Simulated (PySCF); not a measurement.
# WO3 (tungsten trioxide): levels of theory compared

We compute a comparison of 4 runs (B2PLYP/def2-SVPD, wB97M-V/def2-SVPD, wB97X/def2-SVPD, SCS-MP2/def2-SVPD) of WO3 (tungsten trioxide). Input form: a Python script.

The results are computed with PySCF 2.14.0.

6 further runs of the same task are left out: 6 set aside as unsound or not needed. Runs told in other sessions of the task aren't counted.

**1. The structure to begin with**

The species is WO3 (4 atoms), meant as a singlet with charge 0. SMILES: `[O]=[W](=[O])=[O]`. The coordinates come from a PBE0-D4/def2-TZVP relaxation.

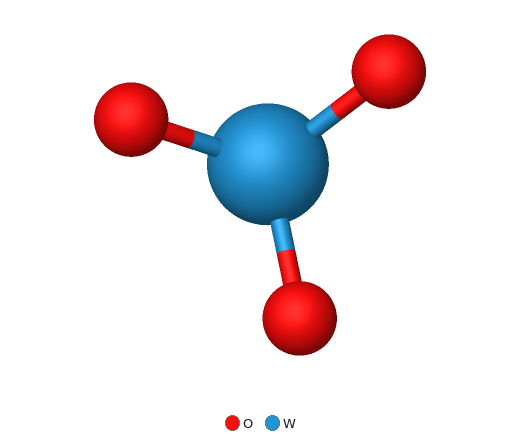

Viewed from a chosen angle; oxygen red, tungsten blue.

**2. The energy at B2PLYP/def2-SVPD (core potential) (run 1)**

The input, mol.xyz:

```xyz
4

O     -0.237500     0.265200     1.555000
W     -0.366400    -0.283700    -0.065200
O      1.071700    -1.143300    -0.433900
O     -0.412200     1.101500    -1.076300
```

The input, job.py:

```python
from pyscf import gto, dft, mp

mol = gto.M(
    atom='mol.xyz',
    ecp={'W': 'def2-svp'},
    charge=0,
    basis='def2-svpd',
    verbose=3,
    max_memory=1860,
    spin=0,
)

ks = dft.RKS(mol, xc='0.53*HF + 0.47*B88, 0.73*LYP')
ks.conv_tol = 1e-10
ks.grids.level = 5
ks.kernel()
if not ks.converged:
    ks = ks.newton().run(ks.mo_coeff, ks.mo_occ)

pt = mp.MP2(ks, frozen=3).run()
energy = ks.e_tot + 0.27 * pt.e_corr
print('PT2 part  %.8f' % (0.27 * pt.e_corr))
print('E = %.10f Eh' % energy)
```

Started as:

```
$ OMP_NUM_THREADS=1 python job.py
```

Output:

```text
converged SCF energy = -292.0040740102
E(RMP2) = -293.327729236808  E_corr = -1.32365522660829
E(SCS-RMP2) = -293.233702414189  E_corr = -1.22962840398905
PT2 part  -0.35738691
E = -292.3614609214 Eh
```

Wall time 30 s (1 thread of Arm Neoverse N1, shared host); peak memory 0.53 GiB.

**3. The energy at wB97M-V/def2-SVPD (core potential) (run 2)**

The input, run.py:

```python
# [O]=[W](=[O])=[O]
from pyscf import gto, dft

molecule = gto.Mole()
molecule.atom = '''
O   -0.237500   0.265200   1.555000
W   -0.366400  -0.283700  -0.065200
O    1.071700  -1.143300  -0.433900
O   -0.412200   1.101500  -1.076300
'''
molecule.basis = 'def2-svpd'
molecule.ecp = {'W': 'def2-svp'}
molecule.charge = 0
molecule.max_memory = 1860
molecule.verbose = 3
molecule.spin = 0
molecule.build()

mf = dft.RKS(molecule, xc='wb97m-v')
mf.conv_tol = 1e-10
mf.grids.level = 5
mf.nlcgrids.level = 1
mf.kernel()
if not mf.converged:
    mf = mf.newton().run(mf.mo_coeff, mf.mo_occ)

e_final = mf.e_tot
print('E = %.10f Eh' % e_final)
```

Started as:

```
$ OMP_NUM_THREADS=1 python run.py
```

Output:

```text
converged SCF energy = -292.505255466209
E = -292.5052554662 Eh
```

It took 2.2 min on 1 thread of Arm Neoverse N1, shared host; peak memory 0.58 GiB.

Run 3 isn't shown in full; the table further down has it.

**4. The energy at SCS-MP2/def2-SVPD (core potential) (run 4)**

The input, calc.py:

```python
# [O]=[W](=[O])=[O]
from pyscf import gto, mp

mol = gto.M(
    atom='''
O       -0.237500       0.265200       1.555000
W       -0.366400      -0.283700      -0.065200
O        1.071700      -1.143300      -0.433900
O       -0.412200       1.101500      -1.076300
''',
    ecp={'W': 'def2-svp'},
    spin=0,
    max_memory=1860,
    basis='def2-svpd',
    verbose=3,
)

calc0 = mol.RHF()
calc0.conv_tol = 1e-10
calc0.kernel()
if not calc0.converged:
    calc0 = calc0.newton().run(calc0.mo_coeff, calc0.mo_occ)

pt = mp.MP2(calc0, frozen=3).run()
e_tot = calc0.e_tot + 1.2 * pt.e_corr_os + pt.e_corr_ss / 3
print('E = %.10f Eh' % e_tot)
```

Started as:

```
$ OMP_NUM_THREADS=1 python calc.py
```

Output:

```text
converged SCF energy = -290.787527146443
E(RMP2) = -291.810141680483  E_corr = -1.02261453403983
E(SCS-RMP2) = -291.740484536921  E_corr = -0.952957390478077
E = -291.7404845369 Eh
```

Wall time 4.8 s (1 thread of Arm Neoverse N1, shared host); peak memory 0.3 GiB.

**5. The series**

```tsv
run	level	frozen core orbitals	nlc grid	energy (Eh)	dipole moment (D) of the reference	HOMO energy (eV)	LUMO energy (eV)	wall time
1	B2PLYP/def2-SVPD (core potential)	3	–	-292.361461	6.11	-10.60	-4.09	30 s
2	wB97M-V/def2-SVPD (core potential)	–	1	-292.505255	5.90	-11.42	-3.20	2.2 min
3	wB97X/def2-SVPD (core potential)	–	–	-292.603552	5.94	-11.44	-2.87	44 s
4	SCS-MP2/def2-SVPD (core potential)	3	–	-291.740485	6.71	-13.10	-2.40	4.8 s
```

**6. Results**

| quantity | value |
| --- | --- |
| run 4: total energy | -291.74048 Eh |
| run 4: dipole moment (Hartree–Fock density) | 6.71 D |
| run 4: HOMO energy (Hartree–Fock orbitals) | -13.10 eV |
| run 4: LUMO energy (Hartree–Fock orbitals) | -2.40 eV |
| run 4: HOMO–LUMO gap (Hartree–Fock orbitals) | 10.71 eV |
| run 4: correlation energy (3 core orbitals frozen) | -953.0 mEh |

In words: Over runs 1, 2, 3 the dipole moment (its size) runs from 5.90 D (wB97M-V/def2-SVPD) to 6.11 D (B2PLYP/def2-SVPD). A double hybrid's value is that of its SCF part. Over runs 1, 2, 3 the HOMO–LUMO gap runs from 6.51 eV (B2PLYP/def2-SVPD) to 8.56 eV (wB97X/def2-SVPD). Totals of different functionals can't be ranked against each other. All runs together took 3.5 min, the longest 2.2 min.
